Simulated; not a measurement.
**Run report: AlBH₄S, nudged elastic band**

System: AlBH₄S.
Method: RKS CAM-B3LYP/STO-3G.

It belongs to a series of runs on one base structure; here: band between the two ends. Figures and captions count atoms from 1; the log counts them from 0 in places.

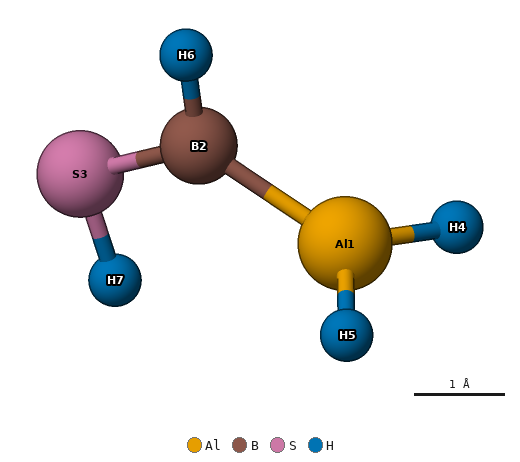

Figure 1. The structure as given in the input (ball-and-stick view, seen at a tilt; atoms are numbered from 1 in the order of the input). Sticks mark near contacts.

Input file
```yaml
crystal:
  periodic: [false, false, false]
  atoms:
    - { symbol: Al, position_ang: [-1.202203, 0.199748, -0.321169] }
    - { symbol: B, position_ang: [0.581368, 0.328378, 0.598343] }
    - { symbol: S, position_ang: [2.046835, -0.567041, 0.3107] }
    - { symbol: H, position_ang: [-2.265581, -0.734363, 0.172136] }
    - { symbol: H, position_ang: [-1.520773, 1.040564, -1.52037] }
    - { symbol: H, position_ang: [0.719296, 1.102994, 1.465329] }
    - { symbol: H, position_ang: [1.641047, -1.370279, -0.704969] }
basis:
  gaussian: { orbitals: STO-3G }
hamiltonian:
  xc: cam_b3lyp
neb:
  order_check: false
  images: 5
  f_tol: 0.05
  max_iterations: 60
  final_atoms:
    - { symbol: Al, position_ang: [-1.70519558, 0.15532822, -0.50857424] }
    - { symbol: B, position_ang: [0.05101427, -0.07922441, 0.10001237] }
    - { symbol: S, position_ang: [1.55206789, -0.44246779, 0.76746392] }
    - { symbol: H, position_ang: [-2.82721518, -0.65232049, 0.07144772] }
    - { symbol: H, position_ang: [-2.01032155, 1.15634381, -1.58217581] }
    - { symbol: H, position_ang: [2.32882185, 0.63300463, 1.27232443] }
    - { symbol: H, position_ang: [2.61081729, -0.77066298, -0.12049839] }
  initial_path:
    images:
      - { positions_ang: [[-1.202203, 0.199748, -0.321169], [0.581368, 0.328378, 0.598343], [2.046835, -0.567041, 0.3107], [-2.265581, -0.734363, 0.172136], [-1.520773, 1.040564, -1.52037], [0.719296, 1.102994, 1.465329], [1.641047, -1.370279, -0.704969]] }
      - { positions_ang: [[-1.19238367, 0.231996, -0.39601798], [0.55701248, 0.51462948, 0.57469872], [1.8752879, -0.55799688, 0.43066872], [-1.89812, -0.90360153, -0.19674299], [-1.8212168, 1.05892712, -1.36058169], [1.13456037, 1.04336808, 1.41768106], [1.34484873, -1.38732128, -0.46970584]] }
      - { positions_ang: [[-1.18256435, 0.264244, -0.47086696], [0.53265695, 0.70088096, 0.55105444], [1.7037408, -0.54895275, 0.55063744], [-1.530659, -1.07284007, -0.56562199], [-2.1216606, 1.07729025, -1.20079338], [1.54982475, 0.98374216, 1.37003313], [1.04865045, -1.40436355, -0.23444268]] }
      - { positions_ang: [[-1.17274502, 0.29649201, -0.54571594], [0.50830143, 0.88713244, 0.52741016], [1.5321937, -0.53990863, 0.67060616], [-1.16319801, -1.2420786, -0.93450098], [-2.4221044, 1.09565337, -1.04100506], [1.96508912, 0.92411624, 1.32238519], [0.75245218, -1.42140583, 0.00082048]] }
      - { positions_ang: [[-1.35022854, 0.24943741, -0.53333538], [0.35587237, 0.56501349, 0.38494423], [1.53881843, -0.50742835, 0.70289208], [-1.7178704, -1.04549256, -0.59918475], [-2.28484345, 1.11588352, -1.22139531], [2.08633337, 0.82707904, 1.30569827], [1.37190722, -1.20449154, -0.03961915]] }
      - { positions_ang: [[-1.52771206, 0.20238282, -0.52095481], [0.20344332, 0.24289454, 0.2424783], [1.54544316, -0.47494807, 0.735178], [-2.27254279, -0.84890653, -0.26386851], [-2.1475825, 1.13611367, -1.40178556], [2.20757761, 0.73004183, 1.28901135], [1.99136225, -0.98757726, -0.08005877]] }
      - { positions_ang: [[-1.70519558, 0.15532822, -0.50857424], [0.05101427, -0.07922441, 0.10001237], [1.55206789, -0.44246779, 0.76746392], [-2.82721518, -0.65232049, 0.07144772], [-2.01032155, 1.15634381, -1.58217581], [2.32882185, 0.63300463, 1.27232443], [2.61081729, -0.77066298, -0.12049839]] }
```

Launch command:
```bash
dft run input.yaml --threads 1 --pin off --max-ram 2048MiB --backend cpu --events-out ev --progress --plain --runs-dir out
```

The program's output
```
Engine: dft, x86_64-unknown-linux-gnu
Functional definition: CAM-B3LYP
  parameter alpha = 0.19
  parameter beta = 0.46
  parameter omega = 0.33/bohr
  parameter ac = 0.81
  exchange = (1 - alpha - beta)*b88_x + beta*b88_x_sr(omega) + alpha*exact_x + beta*exact_x_lr(omega)
  correlation = (1 - ac)*vwn5_c + ac*lyp_c
344 factors; integrals over basis functions are off by at most 1.4e-5 eV
157 factors; integrals over basis functions are off by at most 7.8e-7 eV
mean field evaluation 1: about -17962.9911 eV, gradient 1.6e1 eV
mean field evaluation 2: about -17963.8442 eV, gradient 6.1e0 eV
mean field evaluation 4: about -17963.9656 eV, gradient 5.4e-1 eV
mean field evaluation 8: about -17963.9351 eV, gradient 2.6e-3 eV
mean field -17963.93506803 eV, -660.1624373576 hartree, gradient 6.7e-6 eV, S^2 0.000000; 0 other end points of the search recorded, 0 dependent functions left out
the calculation of the forces begins
reference -17963.93515018 eV, -660.1624403767 hartree; 19, 19 occupied and 8, 8 virtual orbitals, 344 factors
346 factors; integrals over basis functions are off by at most 1.2e-5 eV
157 factors; integrals over basis functions are off by at most 1.0e-6 eV
mean field evaluation 16: about -17957.6639 eV, gradient 3.0e0 eV
mean field -17957.68146431 eV, -659.9326216599 hartree, gradient 8.3e-6 eV, S^2 0.000000; 0 other end points of the search recorded, 0 dependent functions left out
[... from here on the field's lines of each further geometry are left out, up to the last ...]
NEB iter   1: max|band force component| = 1.778e1 eV/Å  barrier→ = 11.9988 eV  barrier← = 5.7452 eV  Δτ_max = 0.2000 Å  (160 SCF iters)
NEB iter   2: max|band force component| = 5.935e0 eV/Å  barrier→ = 7.7631 eV  barrier← = 1.5095 eV  Δτ_max = 0.2000 Å  (130 SCF iters)
NEB iter   3: max|band force component| = 3.076e0 eV/Å  barrier→ = 6.8694 eV  barrier← = 0.6158 eV  Δτ_max = 0.1991 Å  (131 SCF iters)
NEB iter   4: max|band force component| = 2.441e0 eV/Å  barrier→ = 6.5794 eV  barrier← = 0.3258 eV  Δτ_max = 0.2000 Å  (134 SCF iters)
NEB iter   5: max|band force component| = 2.026e0 eV/Å  barrier→ = 6.5480 eV  barrier← = 0.2944 eV  Δτ_max = 0.1991 Å  (130 SCF iters)
NEB iter   6: max|band force component| = 2.068e0 eV/Å  barrier→ = 6.4626 eV  barrier← = 0.2090 eV  Δτ_max = 0.1991 Å  (122 SCF iters)
NEB iter   7: max|band force component| = 2.203e0 eV/Å  barrier→ = 6.4339 eV  barrier← = 0.1803 eV  Δτ_max = 0.1904 Å  (127 SCF iters)
NEB iter   8: max|band force component| = 2.290e0 eV/Å  barrier→ = 6.4115 eV  barrier← = 0.1579 eV  Δτ_max = 0.1993 Å  (123 SCF iters)
NEB iter   9: max|band force component| = 2.553e0 eV/Å  barrier→ = 6.4451 eV  barrier← = 0.1915 eV  Δτ_max = 0.1627 Å  (122 SCF iters)
NEB iter  10: max|band force component| = 2.535e0 eV/Å  barrier→ = 6.7481 eV  barrier← = 0.4945 eV  Δτ_max = 0.0549 Å  (123 SCF iters)
NEB iter  11: max|band force component| = 2.398e0 eV/Å  barrier→ = 6.6419 eV  barrier← = 0.3883 eV  Δτ_max = 0.1481 Å  (124 SCF iters)
NEB iter  12: max|band force component| = 2.444e0 eV/Å  barrier→ = 6.5970 eV  barrier← = 0.3434 eV  Δτ_max = 0.1903 Å  (123 SCF iters)
NEB iter  13: max|band force component| = 2.672e0 eV/Å  barrier→ = 6.6591 eV  barrier← = 0.4055 eV  Δτ_max = 0.1709 Å  (126 SCF iters)
NEB iter  14: max|band force component| = 2.111e0 eV/Å  barrier→ = 6.8018 eV  barrier← = 0.5482 eV  Δτ_max = 0.1559 Å  (127 SCF iters)
NEB iter  15: max|band force component| = 1.644e0 eV/Å  barrier→ = 6.7624 eV  barrier← = 0.5087 eV  Δτ_max = 0.1991 Å  (132 SCF iters)
NEB iter  16: max|band force component| = 1.306e0 eV/Å  barrier→ = 7.4804 eV  barrier← = 1.2268 eV  Δτ_max = 0.1924 Å  (138 SCF iters)
NEB iter  17: max|band force component| = 2.317e0 eV/Å  barrier→ = 7.5079 eV  barrier← = 1.2542 eV  Δτ_max = 0.0996 Å  (142 SCF iters)
NEB iter  18: max|band force component| = 2.010e0 eV/Å  barrier→ = 7.2338 eV  barrier← = 0.9802 eV  Δτ_max = 0.0984 Å  (134 SCF iters)
NEB iter  19: max|band force component| = 1.038e0 eV/Å  barrier→ = 6.9709 eV  barrier← = 0.7173 eV  Δτ_max = 0.1978 Å  (128 SCF iters)
NEB iter  20: max|band force component| = 3.361e0 eV/Å  barrier→ = 6.8430 eV  barrier← = 0.5894 eV  Δτ_max = 0.0813 Å  (141 SCF iters)
NEB iter  21: max|band force component| = 3.775e0 eV/Å  barrier→ = 6.7867 eV  barrier← = 0.5331 eV  CI = image 3  Δτ_max = 0.1019 Å  (132 SCF iters)
NEB iter  22: max|band force component| = 2.587e0 eV/Å  barrier→ = 6.9493 eV  barrier← = 0.6957 eV  CI = image 3  Δτ_max = 0.1606 Å  (136 SCF iters)
NEB iter  23: max|band force component| = 3.152e0 eV/Å  barrier→ = 7.4260 eV  barrier← = 1.1724 eV  CI = image 3  Δτ_max = 0.0786 Å  (137 SCF iters)
NEB iter  24: max|band force component| = 1.934e0 eV/Å  barrier→ = 7.2850 eV  barrier← = 1.0314 eV  CI = image 3  Δτ_max = 0.1149 Å  (128 SCF iters)
NEB iter  25: max|band force component| = 5.919e-1 eV/Å  barrier→ = 7.1893 eV  barrier← = 0.9357 eV  CI = image 3  Δτ_max = 0.0678 Å  (131 SCF iters)
NEB iter  26: max|band force component| = 2.593e-1 eV/Å  barrier→ = 7.1779 eV  barrier← = 0.9243 eV  CI = image 3  Δτ_max = 0.0192 Å  (129 SCF iters)
NEB iter  27: max|band force component| = 1.600e-1 eV/Å  barrier→ = 7.1673 eV  barrier← = 0.9137 eV  CI = image 3  Δτ_max = 0.0677 Å  (129 SCF iters)
NEB iter  28: max|band force component| = 1.156e-1 eV/Å  barrier→ = 7.1571 eV  barrier← = 0.9035 eV  CI = image 3  Δτ_max = 0.0679 Å  (127 SCF iters)
NEB iter  29: max|band force component| = 1.658e-1 eV/Å  barrier→ = 7.1494 eV  barrier← = 0.8958 eV  CI = image 3  Δτ_max = 0.0338 Å  (128 SCF iters)
NEB iter  30: max|band force component| = 2.132e-1 eV/Å  barrier→ = 7.1463 eV  barrier← = 0.8927 eV  CI = image 3  Δτ_max = 0.0169 Å  (129 SCF iters)
NEB iter  31: max|band force component| = 6.455e-2 eV/Å  barrier→ = 7.1450 eV  barrier← = 0.8914 eV  CI = image 3  Δτ_max = 0.0338 Å  (135 SCF iters)
the calculation of the forces begins
reference -17957.61978306 eV, -659.9303549155 hartree; 19, 19 occupied and 8, 8 virtual orbitals, 346 factors
346 factors; integrals over basis functions are off by at most 1.2e-5 eV
157 factors; integrals over basis functions are off by at most 6.4e-7 eV
mean field -17956.79176257 eV, -659.8999257240 hartree, gradient 1.9e-5 eV, S^2 0.000000; 1 other end points of the search recorded, 0 dependent functions left out
the calculation of the forces begins
reference -17956.79184972 eV, -659.8999289266 hartree; 19, 19 occupied and 8, 8 virtual orbitals, 346 factors
NEB iter  32: max|band force component| = 3.251e-2 eV/Å  barrier→ = 7.1433 eV  barrier← = 0.8897 eV  CI = image 3  Δτ_max = 0.0000 Å  (249 SCF iters)
```

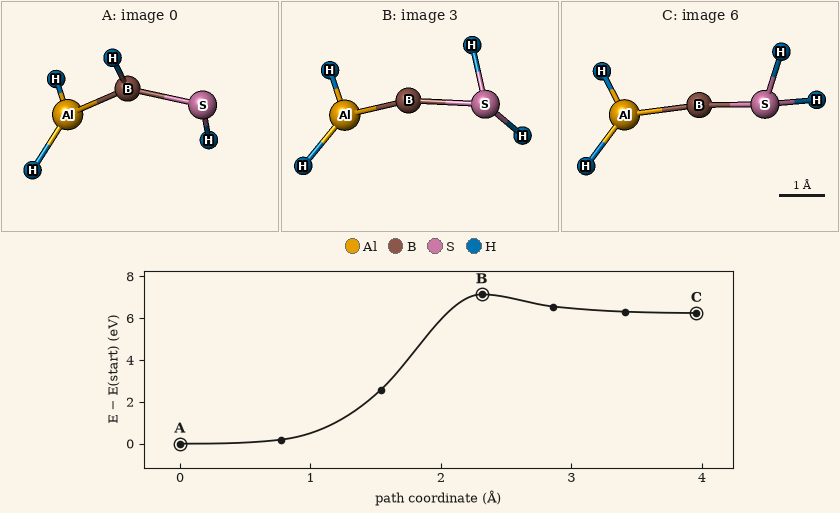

Figure 2. Images of the last band (counted from 0; ball-and-stick, seen at a tilt) above the energy along the path; the line is a cubic interpolation that uses the forces. The highest image is number 3, 7.143 eV above the start and 0.890 eV above the end (the climbing image); the end lies 6.254 eV above the start. The path is 3.96 Å long. The band converged in 32 iterations.

```
Total energy: -17956.79184972 eV, -659.8999289266 hartree
Atom 0 at    -1.513787     0.146069    -0.399426 Å, force     0.007928     0.008962     0.016885 eV/Å
Atom 1 at     0.051878     0.038634     0.687007 Å, force     0.011359    -0.016451    -0.031823 eV/Å
Atom 2 at     1.750562    -0.446835     0.851854 Å, force    -0.019744    -0.018202     0.006394 eV/Å
Atom 3 at    -2.664765    -0.792651    -0.194771 Å, force     0.002607    -0.000506     0.002838 eV/Å
Atom 4 at    -1.694032     1.314490    -1.323149 Å, force    -0.001393     0.000062     0.001223 eV/Å
Atom 5 at     1.735632     0.944974     0.708955 Å, force    -0.001745     0.020554    -0.004643 eV/Å
Atom 6 at     2.334501    -1.204680    -0.330471 Å, force     0.000989     0.005581     0.009126 eV/Å
Dipole moment:     0.726685    -0.060171     0.011703 e Å
this run last wrote the band of iteration 32 to [file]
```

The last band as extended XYZ (Å, eV, eV/Å)
```
7
Properties=species:S:1:pos:R:3:forces:R:3 image=0 energy=-17963.93507
Al   -1.2022    0.1997   -0.3212   -0.0068   0.0023   0.0011
B     0.5814    0.3284    0.5983   -0.0011  -0.0030  -0.0068
S     2.0468   -0.5670    0.3107    0.0010   0.0017   0.0014
H    -2.2656   -0.7344    0.1721    0.0052   0.0033  -0.0038
H    -1.5208    1.0406   -1.5204    0.0016  -0.0052   0.0035
H     0.7193    1.1030    1.4653    0.0020   0.0009   0.0043
H     1.6410   -1.3703   -0.7050   -0.0018   0.0001   0.0003
7
Properties=species:S:1:pos:R:3:forces:R:3 image=1 energy=-17963.74548
Al   -1.2981    0.1849   -0.3303    0.2078   0.0220  -0.0311
B     0.5646    0.2498    0.4828    0.2045   0.1230  -0.1334
S     2.0888   -0.5905    0.4655    0.1631   0.0513  -0.2489
H    -2.3827   -0.8244   -0.0619    0.2790  -0.0054   0.1051
H    -1.7058    1.3259   -1.2138    0.0678  -0.0339  -0.0514
H     0.7834    1.1737    1.1644   -0.5519   0.1243   0.3706
H     1.9499   -1.5194   -0.5067   -0.3703  -0.2812  -0.0109
7
Properties=species:S:1:pos:R:3:forces:R:3 image=2 energy=-17961.34353
Al   -1.4576    0.1683   -0.3370    0.5262   0.1808   0.2881
B     0.3837    0.1802    0.5831    2.6510   1.5192  -0.8647
S     1.9538   -0.6443    0.7051    1.5679  -1.4632  -0.8099
H    -2.6015   -0.8110   -0.1920    0.4464   0.0864   0.1561
H    -1.7249    1.3493   -1.2258    0.0397  -0.1232  -0.0301
H     1.2048    1.0748    0.8975   -4.3514   1.2254   1.2770
H     2.2417   -1.3173   -0.4308   -0.8798  -1.4254  -0.0165
7
Properties=species:S:1:pos:R:3:forces:R:3 image=3 energy=-17956.79176
Al   -1.5138    0.1461   -0.3994    0.0079   0.0090   0.0169
B     0.0519    0.0386    0.6870    0.0114  -0.0165  -0.0318
S     1.7506   -0.4468    0.8519   -0.0197  -0.0182   0.0064
H    -2.6648   -0.7927   -0.1948    0.0026  -0.0005   0.0028
H    -1.6940    1.3145   -1.3231   -0.0014   0.0001   0.0012
H     1.7356    0.9450    0.7090   -0.0017   0.0206  -0.0046
H     2.3345   -1.2047   -0.3305    0.0010   0.0056   0.0091
7
Properties=species:S:1:pos:R:3:forces:R:3 image=4 energy=-17957.37282
Al   -1.6059    0.0992   -0.4289   -0.1552  -0.0334  -0.0054
B    -0.0494   -0.0124    0.6216   -0.1379  -0.0746  -0.0910
S     1.6101   -0.4232    0.9161   -0.1726   0.0128   0.0393
H    -2.7697   -0.8162   -0.2346   -0.1657   0.0059   0.0156
H    -1.7019    1.2546   -1.3825   -0.0287  -0.0654  -0.0493
H     2.1167    0.8388    0.7483    0.5960  -0.1912   0.0105
H     2.4001   -0.9409   -0.2399    0.0641   0.3458   0.0802
7
Properties=species:S:1:pos:R:3:forces:R:3 image=5 energy=-17957.61970
Al   -1.6796    0.0892   -0.4752   -0.0403   0.0123  -0.0056
B    -0.0301   -0.0399    0.4020    0.0223  -0.0114  -0.1123
S     1.5605   -0.4030    0.8600   -0.0267   0.0161  -0.0256
H    -2.8685   -0.7644   -0.1635   -0.0473   0.0278   0.0638
H    -1.7856    1.1529   -1.5281   -0.0544  -0.0450  -0.0527
H     2.3252    0.7523    1.0814    0.0975  -0.0574   0.1266
H     2.4781   -0.7870   -0.1767    0.0489   0.0576   0.0059
7
Properties=species:S:1:pos:R:3:forces:R:3 image=6 energy=-17957.68146
Al   -1.7052    0.1553   -0.5086   -0.0033   0.0000   0.0051
B     0.0510   -0.0792    0.1000    0.0000  -0.0052   0.0002
S     1.5521   -0.4425    0.7675   -0.0007   0.0047  -0.0088
H    -2.8272   -0.6523    0.0714    0.0012   0.0013  -0.0019
H    -2.0103    1.1563   -1.5822    0.0008  -0.0001  -0.0014
H     2.3288    0.6330    1.2723    0.0021   0.0005   0.0036
H     2.6108   -0.7707   -0.1205   -0.0002  -0.0013   0.0032
```

Results in brief

```json
{"quantity": "outcome", "value": "converged"}
{"quantity": "highest image above the start", "value": "7.143 eV"}
{"quantity": "highest image above the end", "value": "0.890 eV"}
{"quantity": "hardware", "value": "1 thread of Intel Xeon (Granite Rapids), 10 GiB of memory available, shared host"}
{"quantity": "wall time", "value": "96 s"}
{"quantity": "peak memory", "value": "0.11 GiB"}
```

Notes

Whether the highest image is a saddle point, and of what order, was not checked.
